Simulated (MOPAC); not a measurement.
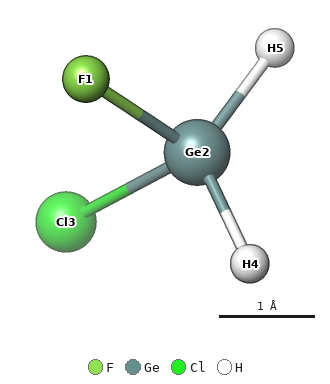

Fig. 1: The structure (ball-and-stick view, seen at a tilt; atoms are numbered from 1 in the order of the input). Sticks mark near contacts.

# Property calculation, with input and output: GeH2ClF

System: GeH2ClF.
Method: PM6-D3H4, closed shell, dispersion D3H4 (MOPAC 23.2.5).

The geometry was optimised with PM6-D3H4.

### The input (run.mop)
```
BONDS 1SCF PI PRTINT PM6-D3H4 THREADS=1 AUX(PRECISION=6)
ClFGeH2

F     -0.315650 1    -0.447620 1     1.613578 1
Ge     0.191008 1    -0.097249 1    -0.032693 1
Cl    -1.405701 1     1.256692 1    -0.557203 1
H      0.017412 1    -1.361760 1    -0.815374 1
H      1.465039 1     0.681411 1     0.072698 1
```

Run on 1 thread of Intel Xeon @ 2.50GHz (Skylake/Cascade Lake), 64 GiB of memory available, shared host.

Launch command:
```bash
mopac run.mop
```

### The program's output
```
MOPAC v23.2.5
PM6-D3H4 CALCULATION RESULTS

 *  PM6-D3H4   - CORRECT DISPERSION AND HYDROGEN BOND TERMS USING THE D3H4 METHOD
 *  1SCF       - DO 1 SCF AND THEN STOP
 *  THREADS=1  - MULTI-THREADING NOT USED
 *  PRTINT     - INTERATOMIC DISTANCES TO BE PRINTED
 *  AUX        - OUTPUT AUXILIARY INFORMATION
 *  BONDS      - FINAL BOND-ORDER MATRIX TO BE PRINTED
 *  PI         - BONDS MATRIX, SPLIT INTO SIGMA-PI-DELL COMPONENTS, TO BE PRINTED
BONDS 1SCF PI PRTINT PM6-D3H4 THREADS=1 AUX(PRECISION=6)
 ClFGeH2

   ATOM   CHEMICAL          X               Y               Z
  NUMBER   SYMBOL      (ANGSTROMS)     (ANGSTROMS)     (ANGSTROMS)

     1       F         -0.31565000  *  -0.44762000  *   1.61357800  *
     2      Ge          0.19100800  *  -0.09724900  *  -0.03269300  *
     3      Cl         -1.40570100  *   1.25669200  *  -0.55720300  *
     4       H          0.01741200  *  -1.36176000  *  -0.81537400  *
     5       H          1.46503900  *   0.68141100  *   0.07269800  *

          CARTESIAN COORDINATES

    NO.       ATOM           X           Y           Z

     1         F         -0.3157     -0.4476      1.6136
     2        Ge          0.1910     -0.0972     -0.0327
     3        Cl         -1.4057      1.2567     -0.5572
     4         H          0.0174     -1.3618     -0.8154
     5         H          1.4650      0.6814      0.0727

           Empirical Formula: H2 F Ge Cl  =     5 atoms

      MOLECULAR POINT GROUP   :   Cs

      RHF CALCULATION, NO. OF DOUBLY OCCUPIED LEVELS = 10

            INTERATOMIC DISTANCES

                  F  1      Ge  2      Cl  3       H  4       H  5
 ------------------------------------------------------------------
     F    1   0.000000
    Ge    2   1.757746   0.000000
    Cl    3   2.967352   2.158181   0.000000
     H    4   2.616561   1.497235   2.991353   0.000000
     H    5   2.611489   1.496855   2.994807   2.656848   0.000000

 -------------------------------------------------------------------------------
 BONDS 1SCF PI PRTINT PM6-D3H4 THREADS=1 AUX(PRECISION=6)
 ClFGeH2

     1SCF WAS SPECIFIED, SO BFGS WAS NOT USED
     SCF FIELD WAS ACHIEVED

                              PM6-D3H4 CALCULATION

          FINAL HEAT OF FORMATION =        -91.87460 KCAL/MOL =    -384.40332 KJ/MOL

          COSMO AREA              =        104.51 SQUARE ANGSTROMS
          COSMO VOLUME            =         92.07 CUBIC ANGSTROMS

          IONIZATION POTENTIAL    =         11.040868 EV
          HOMO LUMO ENERGIES (EV) =        -11.041 -0.762
          NO. OF FILLED LEVELS    =         10
          MOLECULAR WEIGHT        =        129.0572         POINT GROUP:  Cs

          MOLECULAR DIMENSIONS (Angstroms)

            Atom       Atom       Distance
            H     5   Cl     3     2.99481
            H     4    F     1     2.61651
            F     1    H     5     1.96166

          SCF CALCULATIONS        =          1

          WALL-CLOCK TIME         =      0.016 SECONDS
          COMPUTATION TIME        =      0.012 SECONDS

   ATOM   CHEMICAL          X               Y               Z
  NUMBER   SYMBOL      (ANGSTROMS)     (ANGSTROMS)     (ANGSTROMS)

     1       F         -0.31565000  *  -0.44762000  *   1.61357800  *
     2      Ge          0.19100800  *  -0.09724900  *  -0.03269300  *
     3      Cl         -1.40570100  *   1.25669200  *  -0.55720300  *
     4       H          0.01741200  *  -1.36176000  *  -0.81537400  *
     5       H          1.46503900  *   0.68141100  *   0.07269800  *

                             CARTESIAN COORDINATES

   1    F       -0.315650000    -0.447620000     1.613578000
   2   Ge        0.191008000    -0.097249000    -0.032693000
   3   Cl       -1.405701000     1.256692000    -0.557203000
   4    H        0.017412000    -1.361760000    -0.815374000
   5    H        1.465039000     0.681411000     0.072698000

            INTERATOMIC DISTANCES

                  F  1      Ge  2      Cl  3       H  4       H  5
 ------------------------------------------------------------------
     F    1   0.000000
    Ge    2   1.757746   0.000000
    Cl    3   2.967352   2.158181   0.000000
     H    4   2.616561   1.497235   2.991353   0.000000
     H    5   2.611489   1.496855   2.994807   2.656848   0.000000

           Empirical Formula: H2 F Ge Cl  =     5 atoms

      MOLECULAR POINT GROUP   :   Cs

                  EIGENVALUES
 -38.71266 -26.50572 -19.72021 -15.40639 -15.21206 -13.82469 -13.07435 -12.84717
 -11.34046 -11.04087  -0.76218   0.29672   1.83262   2.34650  90.53043  90.67053
  90.71785  91.41618  91.41794

              NET ATOMIC CHARGES AND DIPOLE CONTRIBUTIONS

  ATOM NO.   TYPE          CHARGE      No. of ELECS.   s-Pop       p-Pop       d-Pop
    1          F          -0.448449        7.4484     1.96516     5.48329
    2         Ge           0.715220        3.2848     1.18908     2.09570
    3         Cl          -0.326655        7.3267     1.99685     5.32664     0.00316
    4          H           0.029922        0.9701     0.97008
    5          H           0.029962        0.9700     0.97004
 DIPOLE           X         Y         Z       TOTAL
 POINT-CHG.     3.755    -1.439    -2.820     4.912
 HYBRID        -0.563     0.242     0.361     0.711
 SUM            3.192    -1.198    -2.459     4.204

          ATOMIC ORBITAL ELECTRON POPULATIONS

     Atom    s        px        py        pz      x^2-y^2     xz        z^2       yz        xy
    1  F   1.96516   1.94088   1.96359   1.57882
    2 Ge   1.18908   0.74428   0.78665   0.56476
    3 Cl   1.99685   1.65055   1.74644   1.92965   0.00045   0.00039   0.00050   0.00033   0.00149
    4  H   0.97008
    5  H   0.97004

          SIGMA-PI BOND-ORDER MATRIX

                 S-SIGMA    P-SIGMA      P-PI     S-SIGMA    P-SIGMA      P-PI
                  F  1       F  1       F  1      Ge  2      Ge  2      Ge  2
------------------------------------------------------------------------------
 S-SIGMA  F  1   0.052707
 P-SIGMA  F  1   0.000000   0.728741
   P-PI   F  1   0.000000   0.000000   0.059536
 S-SIGMA Ge  2   0.002442   0.107402   0.000706   0.939580
 P-SIGMA Ge  2   0.048884   0.563632   0.000253   0.000000   2.504379
   P-PI  Ge  2   0.000021   0.000137   0.049462   0.000000   0.000000   0.116866
 S-SIGMA Cl  3   0.000000   0.000141   0.000000   0.000862   0.003168   0.000017
 P-SIGMA Cl  3   0.000426   0.027482   0.000839   0.137860   0.679551   0.000065
   P-PI  Cl  3   0.000843   0.000162   0.008000   0.001155   0.000359   0.066846
 D-SIGMA Cl  3   0.000000   0.000000   0.000000   0.000000   0.000000   0.000000
   D-PI  Cl  3   0.000000   0.000000   0.000000   0.000000   0.000000   0.000000
  D-DELL Cl  3   0.000000   0.000000   0.000000   0.000000   0.000000   0.000000
 S-SIGMA  H  4   0.000048   0.014872   0.000143   0.344540   0.604285   0.000170
 S-SIGMA  H  5   0.000044   0.014913   0.000131   0.344614   0.604246   0.000149

                 S-SIGMA    P-SIGMA      P-PI     D-SIGMA      D-PI      D-DELL
                 Cl  3      Cl  3      Cl  3      Cl  3      Cl  3      Cl  3
------------------------------------------------------------------------------
 S-SIGMA Cl  3   0.004335
 P-SIGMA Cl  3   0.000000   0.874692
   P-PI  Cl  3   0.000000   0.000000   0.078722
 D-SIGMA Cl  3   0.000000   0.000000   0.000000   0.000000
   D-PI  Cl  3   0.000000   0.000000   0.000000   0.000000   0.000000
  D-DELL Cl  3   0.000000   0.000000   0.000000   0.000000   0.000000   0.000000
 S-SIGMA  H  4   0.000073   0.014264   0.000668   0.000000   0.000000   0.000000
 S-SIGMA  H  5   0.000072   0.014205   0.000689   0.000000   0.000000   0.000000

                 S-SIGMA    S-SIGMA
                  H  4       H  5
------------------------------
 S-SIGMA  H  4   0.998418
 S-SIGMA  H  5   0.019354   0.998418

          BONDING CONTRIBUTION OF EACH M.O.

  0.1651  0.0918  1.5582  0.4870  0.4291  1.3730  1.2515  1.3877  0.1784  0.4453
 -1.7050 -1.6456 -2.1023 -1.9042 -0.0068 -0.0013 -0.0017 -0.0000 -0.0002

            (VALENCIES)   BOND ORDERS

     1  F     (0.842)     2 Ge 0.773     3 Cl 0.039     5  H 0.015     4  H 0.015

     2 Ge     (3.564)     4  H 0.949     5  H 0.949     3 Cl 0.893     1  F 0.773

     3 Cl     (0.963)     2 Ge 0.893     1  F 0.039     4  H 0.016     5  H 0.016

     4  H     (0.999)     2 Ge 0.949     5  H 0.019     3 Cl 0.016     1  F 0.015

     5  H     (0.999)     2 Ge 0.949     4  H 0.019     3 Cl 0.016     1  F 0.015

 *                    *
 * JOB ENDED NORMALLY *
 *                    *

 TOTAL JOB TIME:             0.02 SECONDS

 == MOPAC DONE ==
```

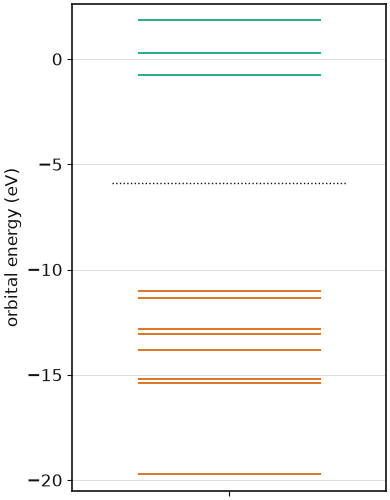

Fig. 2: Orbital energies near the frontier; the dotted line parts filled from empty levels, and levels within 0.02 eV of each other stand side by side. Highest filled −11.04 eV, lowest empty −0.76 eV, 10.28 eV apart.

### Results in brief

- outcome: converged
- heat of formation: −91.87 kcal/mol
- basis functions: 19
- HOMO: −11.04 eV
- LUMO: −0.76 eV
- dipole moment: 4.20 D
- peak memory: 0.12 GiB

### Notes

MOPAC's energies along a path are heats of formation.
